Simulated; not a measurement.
## Single-point calculation, with input and output: MoS2

The run: single-point calculation of MoS2 (slab, 6 atoms in the cell). Method and program: DFT, PBE, dispersion d3bj, paw_fr, spin-orbit coupling, PAW set soft_1.

The run did not end well.

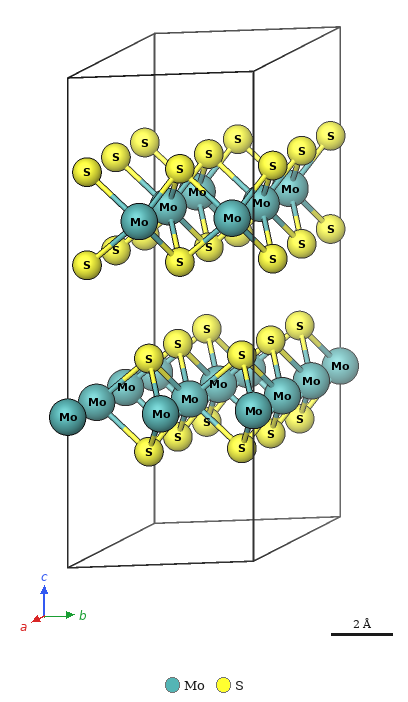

**Figure 1.** The input geometry (ball-and-stick view of the 3 × 2 repeat of the cell, with the vacuum cut short, seen slightly off an axis). An atom can appear more than once, as a periodic image.

## Input
```yaml
crystal:
  lattice:
    - [3.1540350539, 0.0, 0.0]
    - [-1.5770175269, 2.7314744811, 0.0]
    - [0.0, 0.0, 23.769827584]
  atoms:
    - { symbol: Mo, position: [0.0, 0.0, 0.2552525684] }
    - { symbol: S, position: [0.3333333333, 0.6666666667, 0.3210877212] }
    - { symbol: S, position: [0.3333333333, 0.6666666667, 0.1893156349] }
    - { symbol: Mo, position: [0.6666666667, 1.6666666667, 0.5219465472] }
    - { symbol: S, position: [0.3333333333, 1.0, 0.5878820567] }
    - { symbol: S, position: [0.3333333333, 1.0, 0.4561101746] }
basis:
  ecutwfc: 420
kpoints:
  mp_grid: { grid: [9, 9, 1] }
hamiltonian:
  xc: pbe
  pseudopotentials: { kind: paw_fr, paw: { folder: soft_1 } }
  dispersion: d3bj
scf:
  occupations: { method: cold, width: 0.001 }
output:
  forces: true
  eigenvalues: true
efield:
  axis: 3
  dipole_correction: true
  ramp_width: 0.04
magnetization:
  noncollinear: true
  spin_orbit: true
```

Launched with:
```bash
dft run input.yaml --threads 2 --pin off --max-ram 6144MiB --backend cpu --events-out ev --progress --plain --runs-dir out
```

## The program's output
```
Engine: dft, aarch64-unknown-linux-gnu
Pseudopotentials: kind: paw_fr
Pseudopotential: Mo, paw, valence charge 14, recommended cutoff 420 eV (normal), [file]
Pseudopotential: S, paw, valence charge 6, recommended cutoff 420 eV (normal), [file]
Functional definition: PBE
  parameter kappa = 0.804
  parameter beta = 0.06672455060314922
  exchange = pbe_x(kappa = kappa, mu = beta*pi^2/3)
  correlation = pbe_c(beta = beta)
non-collinear run that drives no moment, with spin-orbit: no starting moment large enough to seed its density (crystal.atoms[].spin), no starting occupations that ask for one, no magnetisation constraint and no magnetic field, so the semilocal B_xc is pinned to zero
Crystal: 6 atoms, lattice volume = 204.781 Å³
Basis set: ecut = 420 eV, 3943 PW (Γ), exchange–correlation on 48×48×320 points (8 copies of the dense FFT grid, shifted against one another)
Bands: 64, of which v1, the nominal top of the filled ones, is band 52 counted from 1 (51 counted from 0)
Symmetry: 1 space group operations + 1 with time reversal
k-points: 41 of 81 (time reversal used)
Projection manifold: j_resolved (fully-relativistic pseudo-atomic orbitals)
Non-local potential: Mo, projectors of the file, resolved by j, l = 0: 3, l = 1: 4, l = 2: 4, l = 3: 2
Non-local potential: S, projectors of the file, resolved by j, l = 0: 2, l = 1: 4, l = 2: 2
PAW form: soft (Blöchl's): semilocal exchange-correlation on the pseudo side does not see the compensation charge
PAW one-centre angular grid: Mo, 590 points (default); XC on 64 Gauss nodes
PAW one-centre angular grid: S, 110 points (default); XC on 64 Gauss nodes
Initial density: superposition of atomic densities (neutral atoms: chi_scale 0, normalization atom)
Initial wavefunctions: pseudopotential atomic-orbital guess
Functional: x = pbe(κ = 0.804, μ = 0.2195149727645171), c = pbe(β = 0.06672455060314922)
SCF iter   1: F=—  HF=-13533.064344 eV  |F-HF|=—  |Δ(HF+E_count)|=         —  Δρ=6.38e-2  dr2=1.28e1  dr2_m=0.00e0 (ungated)  ethr=3.10e-3  |M|=0.00e0 ∫|m|=0.00e0 μB  |m|>n=0.0e0 m-floor=0.0e0 τ_xc=0.0e0  β_m=0.30  p=-0.000 e·Å  D=-1.46e-6 V/Å  ΔV_dip=0.00 eV  dr2_dipole=7.87e-9  V_vac-E_F(+/−)=5.13/5.13 eV  ⟨swp⟩=8.7  Hψ=15967  notcnv=0  defer=2
efield: sawtooth ramp at fractional position 0.8686 (placed from the atoms, in the widest stretch of the axis that holds none; the zero of the levels goes with the place), width 0.0400; the density the first Hamiltonian is built on has a dipole p = -0.000 e·Å; the dipole correction subtracts the counter field D = -1.46e-6 V/Å, which shifts the + side's vacuum level by +0.00 eV against the − side's; the planar-averaged density in the ramp window peaks in size at 2.1e-6 e/Å³
preconditioner: auto → none  [insulator: Δε(μ)=1.414 eV  Ē_g=8.642 eV  σ=0.001 eV  W_gap=1.00  n_scr=16 (ndim 8)  ℏωp=15.6 eV  f_vac=0.457  D(μ)=0.00/eV (n_scr^D=0)  ε∞_Penn≈4.2]
SCF iter   2: F=—  HF=-13531.274906 eV  |F-HF|=—  |Δ(HF+E_count)|=    1.79e0  S|Δr|=    0.00e0  Δρ=3.24e-2  dr2=7.18e0  dr2_m=0.00e0 (ungated)  ethr=3.10e-3  |M|=0.00e0 ∫|m|=0.00e0 μB  |m|>n=0.0e0 m-floor=0.0e0 τ_xc=0.0e0  β_m=0.26  p=0.000 e·Å  D=3.39e-5 V/Å  ΔV_dip=-0.00 eV  dr2_dipole=7.82e-8  V_vac-E_F(+/−)=6.59/6.59 eV  ⟨swp⟩=4.0  Hψ=6639  notcnv=0  defer=192
SCF iter   3: F=—  HF=-13530.349040 eV  |F-HF|=—  |Δ(HF+E_count)|=   9.26e-1  S|Δr|=    0.00e0  Δρ=2.11e-2  dr2=8.71e-1  dr2_m=0.00e0 (ungated)  ethr=3.10e-3  |M|=0.00e0 ∫|m|=0.00e0 μB  |m|>n=0.0e0 m-floor=0.0e0 τ_xc=0.0e0  β_m=0.30  p=-0.000 e·Å  D=-2.94e-5 V/Å  ΔV_dip=0.00 eV  dr2_dipole=1.99e-8  V_vac-E_F(+/−)=4.99/4.99 eV  ⟨swp⟩=3.8  Hψ=4931  notcnv=0  defer=230
SCF iter   4: F=—  HF=-13530.189413 eV  |F-HF|=—  |Δ(HF+E_count)|=   1.60e-1  S|Δr|=    0.00e0  Δρ=9.08e-3  dr2=8.63e-2  dr2_m=0.00e0 (ungated)  ethr=1.68e-3  |M|=0.00e0 ∫|m|=0.00e0 μB  |m|>n=0.0e0 m-floor=0.0e0 τ_xc=0.0e0  β_m=0.48  p=0.000 e·Å  D=3.98e-5 V/Å  ΔV_dip=-0.00 eV  dr2_dipole=2.96e-7  V_vac-E_F(+/−)=4.98/4.98 eV  ⟨swp⟩=2.2  Hψ=3816  notcnv=0  defer=230
SCF iter   5: F=—  HF=-13530.280814 eV  |F-HF|=—  |Δ(HF+E_count)|=   9.14e-2  S|Δr|=    0.00e0  Δρ=6.91e-3  dr2=1.14e0  dr2_m=0.00e0 (ungated)  ethr=1.66e-4  |M|=0.00e0 ∫|m|=0.00e0 μB  |m|>n=0.0e0 m-floor=0.0e0 τ_xc=0.0e0  β_m=0.48  p=-0.001 e·Å  D=-8.01e-4 V/Å  ΔV_dip=0.02 eV  dr2_dipole=5.27e-5  V_vac-E_F(+/−)=4.37/4.35 eV  ⟨swp⟩=5.3  Hψ=6549  notcnv=0  defer=236
SCF iter   6: F=—  HF=-13530.184667 eV  |F-HF|=—  |Δ(HF+E_count)|=   9.61e-2  S|Δr|=    0.00e0  Δρ=2.45e-3  dr2=4.79e-2  dr2_m=0.00e0 (ungated)  ethr=1.66e-4  |M|=0.00e0 ∫|m|=0.00e0 μB  |m|>n=0.0e0 m-floor=0.0e0 τ_xc=0.0e0  β_m=0.61  p=-0.000 e·Å  D=-3.55e-5 V/Å  ΔV_dip=0.00 eV  dr2_dipole=4.03e-7  V_vac-E_F(+/−)=4.76/4.76 eV  ⟨swp⟩=3.9  Hψ=4655  notcnv=0  defer=236
SCF iter   7: F=—  HF=-13530.179771 eV  |F-HF|=—  |Δ(HF+E_count)|=   4.90e-3  S|Δr|=    0.00e0  Δρ=1.57e-4  dr2=6.16e-5  dr2_m=0.00e0 (ungated)  ethr=9.20e-5  |M|=0.00e0 ∫|m|=0.00e0 μB  |m|>n=0.0e0 m-floor=0.0e0 τ_xc=0.0e0  β_m=0.65  p=-0.000 e·Å  D=-4.09e-4 V/Å  ΔV_dip=0.01 eV  dr2_dipole=1.39e-5  V_vac-E_F(+/−)=4.86/4.85 eV  ⟨swp⟩=2.6  Hψ=3666  notcnv=0  defer=236
SCF iter   8: F=—  HF=-13530.179833 eV  |F-HF|=—  |Δ(HF+E_count)|=   6.16e-5  S|Δr|=    0.00e0  Δρ=2.51e-4  dr2=1.18e-3  dr2_m=0.00e0 (ungated)  ethr=1.18e-7  |M|=0.00e0 ∫|m|=0.00e0 μB  |m|>n=0.0e0 m-floor=0.0e0 τ_xc=0.0e0  β_m=0.65  p=0.003 e·Å  D=2.99e-3 V/Å  ΔV_dip=-0.07 eV  dr2_dipole=6.83e-4  V_vac-E_F(+/−)=4.83/4.90 eV  ⟨swp⟩=5.6  Hψ=7461  notcnv=0  defer=240
SCF iter   9: F=—  HF=-13530.179677 eV  |F-HF|=—  |Δ(HF+E_count)|=   1.56e-4  S|Δr|=    0.00e0  Δρ=4.05e-5  dr2=5.76e-6  dr2_m=0.00e0 (ungated)  ethr=1.18e-7  |M|=0.00e0 ∫|m|=0.00e0 μB  |m|>n=0.0e0 m-floor=0.0e0 τ_xc=0.0e0  β_m=0.65  p=-0.000 e·Å  D=-1.19e-4 V/Å  ΔV_dip=0.00 eV  dr2_dipole=8.83e-7  V_vac-E_F(+/−)=4.85/4.85 eV  ⟨swp⟩=5.6  Hψ=5849  notcnv=0  defer=240
SCF iter  10: F=—  HF=-13530.179677 eV  |F-HF|=—  |Δ(HF+E_count)|=   6.58e-7  S|Δr|=    0.00e0  Δρ=9.92e-6  dr2=2.43e-7  dr2_m=0.00e0 (ungated)  ethr=1.11e-8  |M|=0.00e0 ∫|m|=0.00e0 μB  |m|>n=0.0e0 m-floor=0.0e0 τ_xc=0.0e0  β_m=0.64  p=0.000 e·Å  D=1.49e-6 V/Å  ΔV_dip=-0.00 eV  dr2_dipole=3.27e-9  V_vac-E_F(+/−)=4.86/4.86 eV  ⟨swp⟩=2.5  Hψ=4023  notcnv=0  defer=240
```

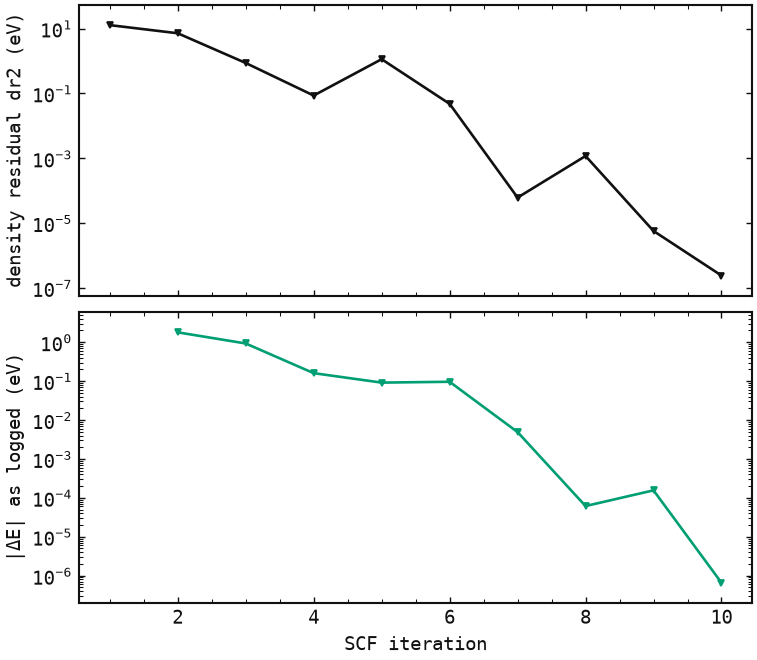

**Figure 2.** Convergence of the self-consistent field: density residual dr2 and size of the energy change against the SCF iteration. The run ended after 10 iterations.

## Outcome

```json
{"quantity": "outcome", "value": "stopped at the time limit"}
{"quantity": "hardware", "value": "2 threads of Arm Neoverse V1, 24 GiB of memory available, shared host"}
{"quantity": "wall time", "value": "92 s (CPU time 3.1 min)"}
{"quantity": "peak memory", "value": "1.3 GiB"}
```

Settings chosen away from the usual ones: hamiltonian.pseudopotentials set to {"kind": "paw_fr"}; magnetization set to {"noncollinear": true, "spin_orbit": true}; scf.occupations.method set to cold (from gaussian); scf.occupations.width set to 0.001 (from 0.05). The run was cut off by its time limit, so the output is incomplete.
